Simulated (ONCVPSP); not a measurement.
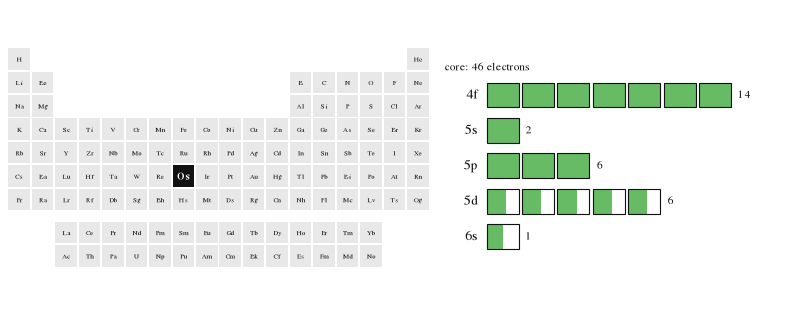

Left, the place of osmium in the periodic table; right, the valence shells of the reference configuration: a box for each of the 2l + 1 orbitals, shaded by the share of the shell that is filled, with the electron count at the right.

# Os: pseudopotential generation (part 1 of 2)

Osmium (Os, Z = 76), core [Kr] 4d10, reference valence 4f14 5s2 5p6 5d6 6s1 (an ion of charge +1), valence charge 30. Computed at this level: ONCV potential, PBE, fully relativistic, made with ONCVPSP 4.0.1.

## Input
```
# ATOM AND REFERENCE CONFIGURATION
# atsym  z   nc   nv     iexc    psfile
  Os 76.00    9    5        4      upf
#
#   n    l    f
    1    0    2.00
    2    0    2.00
    2    1    6.00
    3    0    2.00
    3    1    6.00
    3    2   10.00
    4    0    2.00
    4    1    6.00
    4    2   10.00
    4    3   14.00
    5    0    2.00
    5    1    6.00
    5    2    6.00
    6    0    1.00
#
# PSEUDOPOTENTIAL AND OPTIMIZATION
# lmax
    3
#
#   l,   rc,      ep,       ncon, nbas, qcut
    0    1.95    0.00    5    9    7.20
    1    1.80    0.00    3    7    8.20
    2    2.50    0.00    4    9    6.40
    3    0.65    0.00    4    7   28.10
#
# LOCAL POTENTIAL
# lloc, lpopt,  rc(5),   dvloc0
    4    4    0.60    3.00
#
# VANDERBILT-KLEINMAN-BYLANDER PROJECTORs
# l, nproj, debl
    0    2    3.40
    1    2    2.40
    2    2    2.80
    3    2    2.30
#
# MODEL CORE CHARGE
# icmod, fcfact, rcfact
    0    0.00    0.00
#
# LOG DERIVATIVE ANALYSIS
# epsh1, epsh2, depsh
   -5.00    5.00    0.04
#
# OUTPUT GRID
# rlmax, drl
    6.00    0.01
#
# TEST CONFIGURATIONS
# ncnf
    4
# nvcnf
#   n    l    f
    5
    4    3   14.00
    5    0    2.00
    5    1    6.00
    5    2    6.00
    6    0    2.00
#
    5
    4    3   14.00
    5    0    2.00
    5    1    6.00
    5    2    6.00
    6    0    0.00
#
    5
    4    3   14.00
    5    0    2.00
    5    1    6.00
    5    2    5.00
    6    0    0.00
#
    6
    4    3   14.00
    5    0    2.00
    5    1    6.00
    5    2    6.00
    6    0    0.00
    6    1    1.00
#
```

Hardware: 1 CPU thread, shared host.

Launched with:
```bash
oncvpspr.x < Os.dat > Os.out
```

## The program's output (extracts)
```
ONCVPSP  (Optimized Norm-Conservinng Vanderbilt PSeudopotential)
relativistic version 4.0.1

#   n    l    f        energy (Ha)
    1    0    2.00    -2.7112974D+03
    2    0    2.00    -4.7208569D+02
    2    1    6.00    -3.9564665D+02    -4.5192579D+02
    3    0    2.00    -1.1007790D+02
    3    1    6.00    -8.8802890D+01    -1.0107606D+02
    3    2   10.00    -7.1097423D+01    -7.3755381D+01
    4    0    2.00    -2.3462350D+01
    4    1    6.00    -1.6804521D+01    -1.9687142D+01
    4    2   10.00    -1.0084570D+01    -1.0618409D+01
    4    3   14.00    -2.1541319D+00    -2.2572143D+00
    5    0    2.00    -3.6519779D+00
    5    1    6.00    -2.0408870D+00    -2.4898974D+00
    5    2    6.00    -5.0383942D-01    -5.4392832D-01
    6    0    1.00    -4.8299996D-01

Reference configufation results
  iterations    28
  all-electron total energy (Ha)   -1.72814200D+04

Begin loop to  construct optimized pseudo wave functions
and semi-local pseudopoentials for all angular momenta

Calculating optimized projector #   1

 for l=   0

    Fraction of norm inside rc  0.989654
    Optimizing pswf for qcut=   7.20 a_B^-1,  ecut=  25.95 Ha
    Residual kinetic energy error=  2.44D-06 Ha

    Energy error per electron        Cutoff
         Ha          eV             Ha
         0.01000     0.27211       13.00
         0.00100     0.02721       18.02
         0.00010     0.00272       21.36
         0.00001     0.00027       24.04

Calculating optimized projector #   2

 for l=   0

    Fraction of norm inside rc  0.175001
    Optimizing pswf for qcut=   7.20 a_B^-1,  ecut=  25.95 Ha
    Residual kinetic energy error=  4.57D-06 Ha

    Energy error per electron        Cutoff
         Ha          eV             Ha
         0.01000     0.27211       10.99
         0.00100     0.02721       17.52
         0.00010     0.00272       21.55
         0.00001     0.00027       25.14

   Wellstate for l =  1  n =  7 kap= -2
     eigenvalue =   0.3591
     asymptotic potential =   0.8591
     half-point radius =  5.7868

Calculating optimized projector #   1

 for l=   1

    Fraction of norm inside rc  0.914685
    Optimizing pswf for qcut=   8.21 a_B^-1,  ecut=  33.67 Ha
    Residual kinetic energy error=  1.92D-07 Ha

    Energy error per electron        Cutoff
         Ha          eV             Ha
         0.01000     0.27211        9.20
         0.00100     0.02721       16.88
         0.00010     0.00272       23.64
         0.00001     0.00027       27.72

Calculating optimized projector #   2

 for l=   1

    Fraction of norm inside rc  0.047522
    Optimizing pswf for qcut=   8.21 a_B^-1,  ecut=  33.67 Ha
    Residual kinetic energy error=  1.12D-07 Ha

    Energy error per electron        Cutoff
         Ha          eV             Ha
         0.01000     0.27211        7.48
         0.00100     0.02721       10.79
         0.00010     0.00272       22.07
         0.00001     0.00027       27.09

   Wellstate for l =  1  n =  7 kap=  1
     eigenvalue =  -0.0899

Calculating optimized projector #   1

 for l=   1

    Fraction of norm inside rc  0.951125
    Optimizing pswf for qcut=   8.21 a_B^-1,  ecut=  33.67 Ha
    Residual kinetic energy error=  1.03D-07 Ha

    Energy error per electron        Cutoff
         Ha          eV             Ha
         0.01000     0.27211       11.60
         0.00100     0.02721       14.52
         0.00010     0.00272       16.93
         0.00001     0.00027       24.69

Calculating optimized projector #   2

 for l=   1

    Fraction of norm inside rc  0.056703
    Optimizing pswf for qcut=   8.21 a_B^-1,  ecut=  33.67 Ha
    Residual kinetic energy error=  1.02D-07 Ha

    Energy error per electron        Cutoff
         Ha          eV             Ha
         0.01000     0.27211        9.03
         0.00100     0.02721       12.18
         0.00010     0.00272       15.13
         0.00001     0.00027       25.75

   Wellstate for l =  2  n =  8 kap= -3
     eigenvalue =   2.2962
     asymptotic potential =   2.7962
     half-point radius =  4.7222

Calculating optimized projector #   1

 for l=   2

    Fraction of norm inside rc  0.844349
    Optimizing pswf for qcut=   6.41 a_B^-1,  ecut=  20.53 Ha
    Residual kinetic energy error=  2.19D-07 Ha

    Energy error per electron        Cutoff
         Ha          eV             Ha
         0.01000     0.27211       10.82
         0.00100     0.02721       13.70
         0.00010     0.00272       16.02
         0.00001     0.00027       17.99

Calculating optimized projector #   2

 for l=   2

    Fraction of norm inside rc  0.164684
    Optimizing pswf for qcut=   6.41 a_B^-1,  ecut=  20.53 Ha
    Residual kinetic energy error=  3.10D-06 Ha

    Energy error per electron        Cutoff
         Ha          eV             Ha
         0.01000     0.27211       11.95
         0.00100     0.02721       15.08
         0.00010     0.00272       17.45
         0.00001     0.00027       19.69

   Wellstate for l =  2  n =  8 kap=  2
     eigenvalue =   2.2561

Calculating optimized projector #   1

 for l=   2

    Fraction of norm inside rc  0.866908
    Optimizing pswf for qcut=   6.41 a_B^-1,  ecut=  20.53 Ha
    Residual kinetic energy error=  2.91D-07 Ha

    Energy error per electron        Cutoff
         Ha          eV             Ha
         0.01000     0.27211       11.12
         0.00100     0.02721       13.98
         0.00010     0.00272       16.23
         0.00001     0.00027       18.21

Calculating optimized projector #   2

 for l=   2

    Fraction of norm inside rc  0.167441
    Optimizing pswf for qcut=   6.41 a_B^-1,  ecut=  20.53 Ha
    Residual kinetic energy error=  4.30D-06 Ha

    Energy error per electron        Cutoff
         Ha          eV             Ha
         0.01000     0.27211       12.28
         0.00100     0.02721       15.35
         0.00010     0.00272       17.75
         0.00001     0.00027       19.99

   Wellstate for l =  3  n =  5 kap= -4
     eigenvalue =   0.1459
     asymptotic potential =   0.6459
     half-point radius =  8.5709

Calculating optimized projector #   1

 for l=   3

    Fraction of norm inside rc  0.705516
    Optimizing pswf for qcut=  28.09 a_B^-1,  ecut= 394.42 Ha
    Residual kinetic energy error=  1.89D-06 Ha

    Energy error per electron        Cutoff
         Ha          eV             Ha
         0.01000     0.27211      281.72
         0.00100     0.02721      321.27
         0.00010     0.00272      351.91
         0.00001     0.00027      375.23

Calculating optimized projector #   2

 for l=   3

    Fraction of norm inside rc  0.001086
    Optimizing pswf for qcut=  28.09 a_B^-1,  ecut= 394.42 Ha
    Residual kinetic energy error=  6.28D-09 Ha

    Energy error per electron        Cutoff
         Ha          eV             Ha
         0.01000     0.27211      117.32
         0.00100     0.02721      196.21
         0.00010     0.00272      255.79
         0.00001     0.00027      302.46

   Wellstate for l =  3  n =  5 kap=  3
     eigenvalue =   0.0428

Calculating optimized projector #   1

 for l=   3

    Fraction of norm inside rc  0.715972
    Optimizing pswf for qcut=  28.09 a_B^-1,  ecut= 394.42 Ha
    Residual kinetic energy error=  2.02D-06 Ha

    Energy error per electron        Cutoff
         Ha          eV             Ha
         0.01000     0.27211      282.97
         0.00100     0.02721      322.15
         0.00010     0.00272      352.54
         0.00001     0.00027      375.80

Calculating optimized projector #   2

 for l=   3

    Fraction of norm inside rc  0.001028
    Optimizing pswf for qcut=  28.09 a_B^-1,  ecut= 394.42 Ha
    Residual kinetic energy error=  6.57D-09 Ha

    Energy error per electron        Cutoff
         Ha          eV             Ha
         0.01000     0.27211      117.20
         0.00100     0.02721      196.45
         0.00010     0.00272      256.14
         0.00001     0.00027      302.85

Construct Vanderbilt / Kleinmman-Bylander projectors

B matrix Hermiticity error, ll=  0  kap= -1
   1   2    5.2268D-04

  Orthonormal projector coefficients  2.8770E+01  2.0257E+00

B matrix Hermiticity error, ll=  1  kap= -2
   1   2   -2.5020D-04

  Orthonormal projector coefficients  2.0590E+01  1.3351E+00

B matrix Hermiticity error, ll=  1  kap=  1
   1   2   -3.1739D-04

  Orthonormal projector coefficients  2.1101E+01  1.4056E+00

B matrix Hermiticity error, ll=  2  kap= -3
   1   2    2.0151D-04

  Orthonormal projector coefficients  8.9577E+00 -2.6611E+00

B matrix Hermiticity error, ll=  2  kap=  2
   1   2    2.1389D-04

  Orthonormal projector coefficients  1.0135E+01 -1.7508E+00

B matrix Hermiticity error, ll=  3  kap= -4
   1   2    1.2923D-04

  Orthonormal projector coefficients -6.7941E+01 -1.7112E+01

B matrix Hermiticity error, ll=  3  kap=  3
   1   2    1.3380D-04

  Orthonormal projector coefficients -6.8481E+01 -1.7312E+01

 Orthonormal scalar projector coefficients, l =  1
  2.0722E+01  1.3716E+00  2.4691E-02  2.1000E-04

 Orthonormal spin-orbit projector coefficients, l =  1
 -1.4830E+00  9.8963E-01  1.0944E-01 -3.6704E-03

 Orthonormal scalar projector coefficients, l =  2
  9.3962E+00 -2.2609E+00 -3.7936E-03  1.8315E-05

 Orthonormal spin-orbit projector coefficients, l =  2
 -9.2989E-01  7.2853E-02  2.2495E-02 -4.3045E-04

 Orthonormal scalar projector coefficients, l =  3
 -6.8173E+01 -1.7198E+01 -1.3089E-05 -2.6747E-06

 Orthonormal spin-orbit projector coefficients, l =  3
  1.5591E-01  5.7594E-02 -1.6832E-03 -3.0174E-04

Pseudoatom total energy -446.229041

Diagnostic tests using Vanderbilt-Kleinman-Bylander pseudopotentials
  relativistic with J = L +/- 1/2 projectors

   l  kap   rcore       rmatch      e in        delta e    norm test   slope test

   0  -1   1.9593038   2.0187925  -3.6519779   0.0000039   1.0002752   1.0002491
   0  -1   1.9593038   2.0187925  -0.4830000   0.0000013   1.0000317   1.0000219

   1  -2   1.8018974   1.8566069  -2.0408870  -0.0000101   1.0000654   1.0000683
   1   1   1.8018974   1.8566069  -2.4898974  -0.0000006   1.0001615   1.0001537
   1  -2   1.8018974   1.8566069   0.3591130   0.0000498   1.0001851   1.0001851
   1   1   1.8018974   1.8566069   0.3226672   0.0000386   1.0004579   1.0004579

   2  -3   2.5039116   2.5799358  -0.5038394  -0.0000058   1.0000640   1.0000663
   2   2   2.5039116   2.5799358  -0.5439283  -0.0000011   1.0000652   1.0000631
   2  -3   2.5039116   2.5799358   2.2961606   0.0000197   1.0001883   1.0001883
   2   2   2.5039116   2.5799358   2.2830506  -0.0000135   0.9998395   0.9998395

   3  -4   0.6517384   0.6715266  -2.1541319  -0.0002424   1.0006423   1.0007884
   3   3   0.6517384   0.6715266  -2.2572143   0.0006711   1.0007570   1.0002871
   3  -4   0.6517384   0.6715266   0.1458681  -0.0001993   1.0011375   1.0011375
   3   3   0.6517384   0.6715266   0.1456671  -0.0001469   1.0011723   1.0011723

Diagnostic tests using Vanderbilt-Kleinman-Bylander pseudopotentials
  relativistic with scalar and spin-orbit non-local projectors

   l  kap   rcore       rmatch      e in        delta e    norm test   slope test

   0  -1   1.9593038   2.0187925  -3.6519779   0.0000039   1.0002752   1.0002491
   0  -1   1.9593038   2.0187925  -0.4830000   0.0000013   1.0000317   1.0000219

   1  -2   1.8018974   1.8566069  -2.0408870  -0.0000132   1.0000642   1.0000658
   1   1   1.8018974   1.8566069  -2.4898974  -0.0000035   1.0001600   1.0001513
   1  -2   1.8018974   1.8566069   0.3591130   0.0000492   1.0001857   1.0001857
   1   1   1.8018974   1.8566069   0.3226672   0.0000370   1.0004581   1.0004581

   2  -3   2.5039116   2.5799358  -0.5038394   0.0018238   0.9982633   1.0018316
   2   2   2.5039116   2.5799358  -0.5439283   0.0017175   0.9981350   1.0010597
   2  -3   2.5039116   2.5799358   2.2961606   0.0004029   1.0003687   1.0003687
   2   2   2.5039116   2.5799358   2.2830506   0.0000384   1.0000659   1.0000659

   3  -4   0.6517384   0.6715266  -2.1541319  -0.0002387   1.0006425   1.0007897
   3   3   0.6517384   0.6715266  -2.2572143   0.0006748   1.0007572   1.0002884
   3  -4   0.6517384   0.6715266   0.1458681  -0.0001957   1.0011379   1.0011379
   3   3   0.6517384   0.6715266   0.1456671  -0.0001435   1.0011726   1.0011726

Ghost test for J = L + 1/2

 Testing for bound ghosts
   n   l    E NL Schr. Eq   E Basis Diag.   E Cutoff

       0                      -12.207414     91.80  WARNING - GHOST(-)
   1   0       -3.651974       -3.651850     91.80
   2   0       -0.482999       -0.474285     91.80

   2   1       -2.040897       -2.040836     69.19

   3   2       -0.503845       -0.503765     70.85

   4   3       -2.154374       -2.143416    697.03

 Testing for highly-localized positive-energy ghosts
       l    <radius>/rc     E Basis Diag.   E Cutoff

       1        0.198526       -1.084158     69.19  WARNING - GHOST(+)

       2        0.206380        0.260763     70.85  WARNING - GHOST(+)

Ghost test for J = L - 1/2

 Testing for bound ghosts
   n   l    E NL Schr. Eq   E Basis Diag.   E Cutoff

       0                      -12.207414     91.80  WARNING - GHOST(-)
   1   0       -3.651974       -3.651850     91.80
   2   0       -0.482999       -0.474285     91.80

   2   1       -2.489898       -2.489780     69.19

   3   2       -0.543929       -0.543866     70.85

   4   3       -2.256543       -2.246736    697.03

 Testing for highly-localized positive-energy ghosts
       l    <radius>/rc     E Basis Diag.   E Cutoff

       1        0.202706        1.053516     69.19  WARNING - GHOST(+)
```

(Continued in part 2.) Outcome of the run: generated, with a ghost state.

Time and hardware: the ONCVPSP run behind this took 7 s on one thread (processor not recorded).
